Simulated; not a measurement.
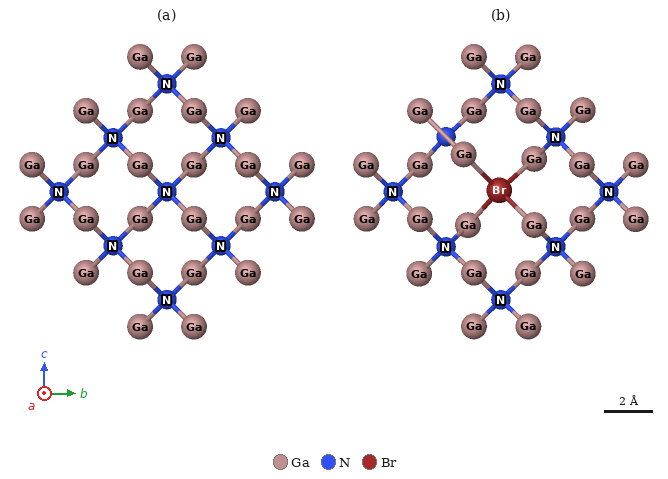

Left: perfect GaN. Right: the same region with one point defect, after relaxing the atoms in a supercell of 64 sites. The picture is a ball-and-stick view of the atoms within 6.0 Å of one point, in a slice 4.2 Å thick across the line of sight, seen along the a axis.

Theory: DFT, PBEsol, PAW, plane waves. Settings: plane-wave cutoff 420 eV; k-point mesh 1 × 1 × 1; mesh shifted by (0.25, 0.25, 0.25); collinear spin. Fermi-Dirac smearing of 0.01 eV. A uniform background neutralises the charged cell. The axes drawn are those of the host's conventional cell.

What kind of defect was made?

A nitrogen atom is replaced by bromine.

The charge state of the cell is −1.

How does the lattice respond?

In the host the N atom has 4 Ga at 1.95 Å; the Br atom ends with 4 Ga at 2.43 to 2.59 Å. Of the host's atoms, a gallium atom moves furthest from its site, by 0.75 Å. The Br atom itself moves 0.11 Å from where it was put. The cell's net moment is 1.00 μB.

Limits of the set-up: the cell is charged, on a uniform background, and energies carry no finite-size correction.

Time and hardware: the PBEsol relaxation behind this (64 atoms in its input) needed 21 s on one NVIDIA GB300 GPU, with 8 threads of Arm Neoverse V2. The command was `dft run in.yaml --threads 8 --pin off --max-ram 118750MiB --runs-dir r --events-out ev --progress --plain --backend cuda --devices 0,`. The machine was shared, and the program was a development build.
